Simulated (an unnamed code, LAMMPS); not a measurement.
# Zr in place of Ti at several sites of amorphous TiO2 (84 atoms), part 2 of 4

Aim: make Zr in place of Ti at several sites of amorphous TiO2 (84 atoms), relax each, and compare their energies.

unnamed code; Kohn-Sham DFT, revPBE, PAW (set soft_2), plane waves.

The cell: 28 Ti and 56 O. The quench rate of 10 K/ps is many orders above laboratory rates. The starting topology of bonds comes from the classical model. Only the Γ point is sampled, in a cell whose shortest periodic width is 10 Å.

So far. Step 2 (Single point at the start): The r.m.s. force at the start is 0.93 eV/Å. Step 3 (Relaxation): The relaxation converged after 14 steps, 6.22 eV below its start, with a largest force component of 0.017 eV/Å.

## (4) Single point at the relaxed geometry

The electronic structure is read at the final geometry, in a run of its own.

File input.yaml:

```yaml
crystal:
  lattice:
    - [10.45772, 0.0, 0.0]
    - [0.0, 10.45772, 0.0]
    - [0.0, 0.0, 10.45772]
  atoms:
    - { symbol: Ti, position: [0.18222, 0.87046, 0.35719] }
    - { symbol: Ti, position: [0.386, 0.2073, 0.53568] }
    - { symbol: Ti, position: [0.36303, 0.09455, 0.19789] }
    - { symbol: Ti, position: [0.66642, 0.93907, 0.94643] }
    - { symbol: Ti, position: [0.81475, 0.26602, 0.21885] }
    - { symbol: Ti, position: [0.03353, 0.68563, 0.73108] }
    [... 72 atom lines left out ...]
    - { symbol: O, position: [0.66091, 0.32782, 0.15806] }
    - { symbol: O, position: [0.32867, 0.47156, 0.75472] }
    - { symbol: O, position: [0.03125, 0.91685, 0.11248] }
    - { symbol: O, position: [0.55896, 0.82087, 0.41076] }
    - { symbol: O, position: [0.72079, 0.39189, 0.90016] }
    - { symbol: O, position: [0.05068, 0.26096, 0.45963] }
kpoints:
  mp_grid: { grid: [1, 1, 1] }
hamiltonian:
  xc: revpbe
scf:
  occupations: { method: fixed }
output:
  forces: true
  stress: true
  populations: true
  dos:
    method: { smearing: { sigma: 0.1 } }
    de: 0.1
    projected: { site_lists: { O: [O], Ti: [Ti] } }
  eigenvalues: true
  write_density: true
  write_potential: true
  volumetric_format: npy
  elf: true
```

Launch:

```console
> dft run input.yaml --threads 4 --pin off --max-ram 8192MiB --backend cpu --events-out ev --progress --plain --runs-dir out
```

Numbers of over 12 decimals in the logs are rounded to 6 here.

The program printed:

```text
[...]
Crystal: 84 atoms, lattice volume = 1143.697 Å³
Basis set: ecut = 420 eV, 22335 PW (Γ), exchange–correlation on 144×144×144 points (8 copies of the dense FFT grid, shifted against one another)
Bands: 420, of which v1, the nominal top of the filled ones, is band 336 counted from 1 (335 counted from 0)
Symmetry: 1 space group operations
[...]
k-points: 1
[...]
SCF iter   1: F=—  HF=-102033.375907 eV  |F-HF|=—  |Δ(HF+E_count)|=         —  Δρ=5.09e-3  dr2=2.90e-1  ethr=1.77e-3  ⟨swp⟩=3.0  Hψ=1358  notcnv=0  defer=73
[...]
SCF iter  13: F=-102033.368223 eV  HF=-102033.368223 eV  |F-HF|=9.02e-10  |Δ(HF+E_count)|=   9.65e-8  Δρ=1.97e-6  dr2=5.45e-8  ethr=1.49e-11  ⟨swp⟩=14.0  Hψ=2933  notcnv=0
SCF 1 converged in 13 iterations: F = -102033.368223 eV  dr2 = 5.45e-8
[...]
SCF converged after 13 iterations
Free energy (F): -102033.368223 eV
[...]
Internal energy: -102033.368223 eV  (E = F + TS)
E sigma→0 (E₀):  -102033.368223 eV
Fermi energy:    5.087855 eV
[...]
--- Forces (eV/Å), atoms counted from 1 ---
  atom   1  Ti    -0.00777477     0.00001109     0.00258445
  atom   2  Ti     0.00143474    -0.00050658    -0.00698065
  atom   3  Ti    -0.00589196    -0.00219587     0.01059319
  atom   4  Ti    -0.00029047    -0.00409377    -0.00757024
  atom   5  Ti    -0.00596829     0.00317324     0.00965338
  atom   6  Ti     0.00263194     0.00637328    -0.00758785
  atom   7  Ti    -0.00052325     0.01272934     0.00274743
  atom   8  Ti     0.00155205    -0.00645786    -0.00581155
  atom   9  Ti    -0.00615100     0.01163872    -0.00970000
  atom  10  Ti     0.00442353    -0.01569482    -0.00270299
  atom  11  Ti    -0.00382384    -0.00719871     0.00055289
  atom  12  Ti     0.00400372     0.01750582     0.00007206
  atom  13  Ti    -0.00007634     0.00370560    -0.00280408
  atom  14  Ti     0.00826368    -0.00682499     0.00094316
[...]
atom  83  O      0.00340834     0.00268714    -0.00100343
  atom  84  O     -0.00594668    -0.00044092    -0.00351272
  max |Σ_I F_I| component: 1.95e-5 eV/Å
--- Stress (GPa, compression-positive) ---
        0.819680      -0.076807       0.496403
       -0.076807       2.346445      -0.673611
        0.496403      -0.673611      -0.604711
  P = ⅓ Tr σ = 0.8538 GPa (8.538 kbar)
--- Band table (eV) ---
[...]
--- Löwdin populations: 84 sites ---
  site symbol       q [e]
     0     Ti     10.6659
     1     Ti     10.6355
     2     Ti     10.6472
[...]
83      O      6.6134
  spilling = 0.003433 (of n_electrons = 672.000000)
```

Run time: 14 s. Hardware: 4 threads of Intel Xeon Platinum 8488C (Sapphire Rapids), shared host; peak memory 1.7 GiB; 51 s of CPU time.

Numbers from this run:

```yaml
free_energy: -102033.3682 eV
free_energy_per_atom: -1214.6830 eV/atom
scf_cycles: 13
pressure: 0.8538 GPa
r_m_s_force_component: 0.00497 eV/Å
longest_force: 0.01796 eV/Å
fermi_energy: 5.088 eV
spacing_of_highest_filled_and_lowest_empty_level: 2.944 eV
spilling_of_the_projection: 0.003433
```

## (5) Zr on a site of Ti, site Ti27

The site has 4 bonded neighbours (O4) at 1.85 Å on average, by cutoffs that count no bonds between two metal atoms or like ions. The change is made in the relaxed cell and the atoms are relaxed again, with spin allowed.

File input.yaml:

```yaml
crystal:
  lattice:
    - [10.45772, 0.0, 0.0]
    - [0.0, 10.45772, 0.0]
    - [0.0, 0.0, 10.45772]
  atoms:
    [... atom lines 1 to 23 left out ...]
    - { symbol: Ti, position: [0.88222, 0.9347, 0.20062] }
    - { symbol: Ti, position: [0.78678, 0.06376, 0.66617] }
    - { symbol: Ti, position: [0.6305, 0.67155, 0.71709] }
    - { symbol: Zr, position: [0.31916, 0.82672, 0.67571], spin: 0.6 }
    - { symbol: Ti, position: [0.66881, 0.41524, 0.50968] }
    - { symbol: O, position: [0.72608, 0.03625, 0.50759] }
    - { symbol: O, position: [0.73147, 0.73231, 0.59188] }
    [... atom lines 31 to 84 left out ...]
magnetization:
  spin_polarized: true
kpoints:
  mp_grid: { grid: [1, 1, 1] }
hamiltonian:
  xc: revpbe
scf:
  occupations: { method: fermi_dirac, width: 0.025 }
  lower_state_search: "off"
output:
  forces: true
  eigenvalues: true
relax:
  f_tol: 0.05
  max_steps: 90
```

The program printed:

```text
[...]
Crystal: 84 atoms, lattice volume = 1143.697 Å³
Basis set: ecut = 420 eV, 22335 PW (Γ), exchange–correlation on 144×144×144 points (8 copies of the dense FFT grid, shifted against one another)
Bands: 422, of which v1, the nominal top of the filled ones, is band 336 counted from 1 (335 counted from 0)
Symmetry: 1 space group operations
[...]
k-points: 1
[...]
Starting moments: Σ|m| = 3 μB on 5 of 84 sites
[...]
SCF iter   1: F=—  HF=-103728.392912 eV  |F-HF|=—  |Δ(HF+E_count)|=         —  Δρ=3.47e-2 (↑2.85e-2 ↓3.47e-2)  dr2=5.12e1  dr2_m=1.09e0  M=0.000 μB ∫|m|=0.578 μB  β_m=0.30  ethr=3.10e-3  ⟨swp⟩=4.5  Hψ=3111  notcnv=0  defer=47
[...]
spin=Collinear: Resta preconditioning applied to the charge; magnetization (m = ρ↑ − ρ↓) channel mixes plain (no charge-response kernel on spin).
SCF iter   2: F=—  HF=-103722.189668 eV  |F-HF|=—  |Δ(HF+E_count)|=    6.20e0  Δρ=2.36e-2 (↑2.07e-2 ↓2.36e-2)  dr2=2.57e1  dr2_m=5.68e-1  M=0.000 μB ∫|m|=0.493 μB  β_m=0.30  ethr=3.10e-3  ⟨swp⟩=2.5  Hψ=1387  notcnv=0  defer=148
[...]
SCF iter   7: F=—  HF=-103718.812421 eV  |F-HF|=—  |Δ(HF+E_count)|=   1.06e-1  Δρ=1.88e-3 (↑1.88e-3 ↓1.86e-3)  dr2=1.84e-2  dr2_m=3.16e-2  M=0.000 μB ∫|m|=0.162 μB  β_m=0.30  ethr=9.48e-6  ⟨swp⟩=2.0  Hψ=1338  notcnv=0  defer=148
[...]
spin-set hold released at iteration 7 (site moments contracting): the magnetisation degrees of freedom join the quasi-Newton model from the next iteration; the mixer history was flushed
SCF iter   8: F=—  HF=-103718.832503 eV  |F-HF|=—  |Δ(HF+E_count)|=   2.01e-2  Δρ=1.43e-3 (↑1.40e-3 ↓1.43e-3)  dr2=1.23e-2  dr2_m=1.83e-2  M=0.000 μB ∫|m|=0.132 μB  β_m=0.65  ethr=2.74e-6  ⟨swp⟩=1.5  Hψ=845  notcnv=0  defer=148
[...]
SCF iter  14: F=-103718.875807 eV  HF=-103718.875809 eV  |F-HF|=2.66e-6  |Δ(HF+E_count)|=   6.48e-6  Δρ=1.27e-5 (↑1.27e-5 ↓1.05e-5)  dr2=5.74e-6  dr2_m=3.14e-7  M=0.000 μB ∫|m|=0.001 μB  ethr=2.32e-9  ⟨swp⟩=2.0  Hψ=2626  notcnv=0
WARN: the starting moments were not kept: the SCF closed with an absolute magnetisation of 1.1e-3 μB, where they sum to 3 μB in size (5 sites). That is at most 0.1 of that sum. Measured as dr2_m measures the in/out step, that magnetisation stands 1.1e-7 eV from none, [...]
SCF 1 converged in 14 iterations: F = -103718.875807 eV  dr2 = 5.74e-6
[...]
relax step   1: F+E_penalty+E_count = -103718.87580670 eV  Δ(F+E_penalty+E_count) = +0.000e0 eV  max|allowed force component| = 4.664e0 eV/Å  Δτ_max = 0.0000 Å  (14 SCF iters, dr2 threshold 6.25e-5 eV, accepted)
[... from here on, the SCF cycles and remarks between the steps are left out ...]
relax step   2: F+E_penalty+E_count = -103720.01017750 eV  Δ(F+E_penalty+E_count) = -1.134e0 eV  max|allowed force component| = 7.835e-1 eV/Å  Δτ_max = 0.1415 Å  (8 SCF iters, dr2 threshold 1.00e-4 eV, accepted)
relax step   3: F+E_penalty+E_count = -103720.12368178 eV  Δ(F+E_penalty+E_count) = -1.135e-1 eV  max|allowed force component| = 4.214e-1 eV/Å  Δτ_max = 0.2000 Å  (8 SCF iters, dr2 threshold 3.84e-5 eV, accepted)
relax step   4: F+E_penalty+E_count = -103720.23012082 eV  Δ(F+E_penalty+E_count) = -1.064e-1 eV  max|allowed force component| = 1.678e-1 eV/Å  Δτ_max = 0.0640 Å  (8 SCF iters, dr2 threshold 1.11e-5 eV, accepted)
relax step   5: F+E_penalty+E_count = -103720.32842441 eV  Δ(F+E_penalty+E_count) = -9.830e-2 eV  max|allowed force component| = 4.412e-1 eV/Å  Δτ_max = 0.2000 Å  (10 SCF iters, dr2 threshold 4.47e-6 eV, accepted)
relax step   6: F+E_penalty+E_count = -103720.39300742 eV  Δ(F+E_penalty+E_count) = -6.458e-2 eV  max|allowed force component| = 2.568e-1 eV/Å  Δτ_max = 0.0848 Å  (7 SCF iters, dr2 threshold 3.09e-5 eV, accepted)
relax step   7: F+E_penalty+E_count = -103720.44475494 eV  Δ(F+E_penalty+E_count) = -5.175e-2 eV  max|allowed force component| = 1.714e-1 eV/Å  Δτ_max = 0.0788 Å  (7 SCF iters, dr2 threshold 2.23e-5 eV, accepted)
relax step   8: F+E_penalty+E_count = -103720.50902902 eV  Δ(F+E_penalty+E_count) = -6.427e-2 eV  max|allowed force component| = 2.472e-1 eV/Å  Δτ_max = 0.2000 Å  (9 SCF iters, dr2 threshold 9.95e-6 eV, accepted)
relax step   9: F+E_penalty+E_count = -103720.52054031 eV  Δ(F+E_penalty+E_count) = -1.151e-2 eV  max|allowed force component| = 1.968e-1 eV/Å  Δτ_max = 0.0375 Å  (7 SCF iters, dr2 threshold 2.72e-5 eV, accepted)
relax step  10: F+E_penalty+E_count = -103720.53357620 eV  Δ(F+E_penalty+E_count) = -1.304e-2 eV  max|allowed force component| = 1.373e-1 eV/Å  Δτ_max = 0.0177 Å  (6 SCF iters, dr2 threshold 2.45e-5 eV, accepted)
relax step  11: F+E_penalty+E_count = -103720.53060692 eV  Δ(F+E_penalty+E_count) = +2.969e-3 eV  max|allowed force component| = 2.105e-1 eV/Å  Δτ_max = 0.0520 Å  (7 SCF iters, dr2 threshold 9.19e-6 eV, rejected (line search))
relax step  12: F+E_penalty+E_count = -103720.54117455 eV  Δ(F+E_penalty+E_count) = -7.598e-3 eV  max|allowed force component| = 5.136e-2 eV/Å  Δτ_max = 0.0253 Å  (10 SCF iters, accepted)
relax step  13: F+E_penalty+E_count = -103720.54060699 eV  Δ(F+E_penalty+E_count) = +5.676e-4 eV  max|allowed force component| = 1.028e-1 eV/Å  Δτ_max = 0.0879 Å  (11 SCF iters, rejected (line search))
relax step  14: F+E_penalty+E_count = -103720.54670486 eV  Δ(F+E_penalty+E_count) = -5.530e-3 eV  max|allowed force component| = 2.350e-2 eV/Å  Δτ_max = 0.0429 Å  (10 SCF iters, accepted)
SCF converged after 10 iterations
Magnetization: 0.0000 μB (336.0000 up, 336.0000 down)
Absolute magnetization: 0.0000 μB (∫|ρ↑−ρ↓|, with the PAW one-centre terms)
[...]
Per-site moments (μB) at R_I (Å): [(3.2312792103205015e-8, 0.752407), (6.514885659102594e-9, 0.759642), (-3.339926778838463e-9, 0.737708), (4.0319891185825356e-10, 0.745674), (-3.055304320128487e-9, 0.748200), [...]
Free energy (F): -103720.546705 eV
[...]
Internal energy: -103720.546705 eV  (E = F + TS)
E sigma→0 (E₀):  -103720.546705 eV
Fermi energy:    6.643345 eV
[...]
--- Forces (eV/Å), atoms counted from 1 ---
  atom   1  Ti     0.00492708    -0.00838125     0.00572710
  atom   2  Ti    -0.01038055    -0.02350388     0.00841506
  atom   3  Ti    -0.00463228     0.00142665    -0.00146631
  atom   4  Ti     0.00237236    -0.00102575    -0.00494814
  atom   5  Ti     0.00874979     0.00055089    -0.01062923
  atom   6  Ti     0.01582115     0.00100082    -0.00050624
  atom   7  Ti     0.00704753    -0.00299026    -0.00114713
  atom   8  Ti     0.00288589    -0.00765146     0.00246874
  atom   9  Ti    -0.01057020    -0.00520470     0.00079595
  atom  10  Ti     0.00602962     0.00468444    -0.00249674
  atom  11  Ti    -0.01365818     0.00605892     0.02005818
  atom  12  Ti     0.00038891     0.00481126     0.00764824
  atom  13  Ti     0.00039824     0.01260249    -0.00161408
  atom  14  Ti    -0.01138030     0.00005976    -0.00532232
[...]
atom  83  O      0.00428374     0.00300119    -0.00217334
  atom  84  O     -0.00065999     0.00038582    -0.00388718
  max |Σ_I F_I| component: 5.09e-5 eV/Å
--- Band table (eV) ---
[...]
--- Relaxed structure (14 steps of the walk, 12 accepted, 0 SCFs on fresh bases) ---
  F+E_penalty+E_count = -103720.54670486 eV   max|allowed force component| = 2.350e-2 eV/Å
  atoms:
    - { symbol: Ti, position: [0.158884, 0.877880, 0.328131] }
    - { symbol: Ti, position: [0.381104, 0.213859, 0.541706] }
    - { symbol: Ti, position: [0.366157, 0.098259, 0.198264] }
    - { symbol: Ti, position: [0.676005, 0.944223, 0.953937] }
[...]
- { symbol: O, position: [0.054304, 0.248781, 0.456443] }
```

Wall time 4 min (4 threads); peak memory 2.9 GiB.

The program notes that starting moments were not kept.

The relaxation converged after 14 steps, 1.67 eV below its start, with a largest force component of 0.024 eV/Å.

A closer look about the Zr atom, after relaxation: 10 atoms, nearest first, numbered in the order of the input, with positions taken from that point.

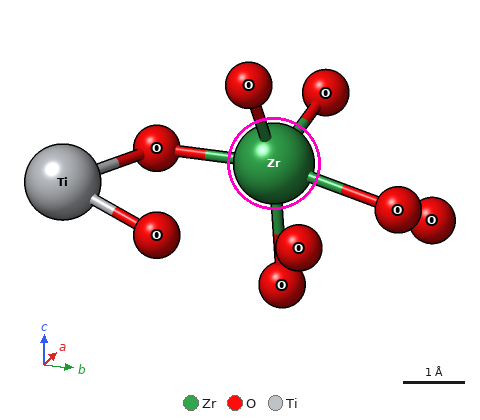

The atoms of the table, within 3.5 Å (arrows a, b, c point along x, y, z); some may hide others; the central atom is ringed.

| atom | x | y | z | distance (Å) | bonds |
| --- | --- | --- | --- | --- | --- |
| Zr27 | 0.00 | 0.00 | 0.00 | 0.00 | 6 |
| O48 | -0.51 | 1.10 | 1.56 | 1.98 | 2 |
| O47 | 1.58 | -1.03 | 0.68 | 2.01 | 2 |
| O41 | -1.34 | -1.55 | 0.53 | 2.12 | 3 |
| O71 | -1.32 | 0.63 | -1.58 | 2.15 | 3 |
| O49 | 1.13 | 1.76 | -0.98 | 2.31 | 3 |
| O61 | 0.13 | -2.10 | -1.58 | 2.63 | 3 |
| O82 | 2.25 | -0.40 | -2.32 | 3.25 | 2 |
| O68 | -1.09 | 3.17 | -0.20 | 3.36 | 2 |
| Ti13 | -0.79 | -3.40 | -0.49 | 3.53 | 5 |

The column of bonds counts only the pairs O-Ti within 2.64 Å, O-Zr within 2.82 Å; other neighbours, such as metal atoms beside each other in a compound, aren't counted, and periodic images can show an atom twice.

The largest move is 0.71 Å, by O71.

## (6) Zr on a site of Ti, site Ti21

The site has 6 bonded neighbours (O6) at 2.08 Å on average. 

Input and log are left out; they have the form of those shown for this kind of step.

The job ended after 3.1 min (4 threads of Intel Xeon Platinum 8488C (Sapphire Rapids), shared host; peak memory 2.9 GiB; 12 min of CPU time).

The relaxation converged after 10 steps, 1.19 eV below its start, with a largest force component of 0.031 eV/Å.

## (7) Zr on a site of Ti, site Ti2

The site has 5 bonded neighbours (O5) at 1.93 Å on average. 

Input and log are left out; they have the form of those shown for this kind of step.

Run time: 3.2 min. Hardware: 4 threads of Intel Xeon Platinum 8488C (Sapphire Rapids), shared host; peak memory 2.9 GiB.

The relaxation converged after 11 steps, 1.35 eV below its start, with a largest force component of 0.036 eV/Å.

## (8) Zr on a site of Ti, site Ti7

The site has 4 bonded neighbours (O4) at 1.86 Å on average. 

Input and log are left out; they have the form of those shown for this kind of step.

Wall time 4.1 min (4 threads of Intel Xeon Platinum 8488C (Sapphire Rapids), shared host); peak memory 2.8 GiB; 16 min of CPU time.

The relaxation converged after 14 steps, 1.36 eV below its start, with a largest force component of 0.029 eV/Å.

(Part 2 of 4 ends here.)

[Logs are printed without paths, hosts, clocks, repeated set-up lines and the standing remarks that a program may print on its own settings, such as how far it seeks lower states.]

[Hosts, paths, dates, database ids (printed as entryN), source tags and the programs' standing remarks are cut or masked in the printed files.]
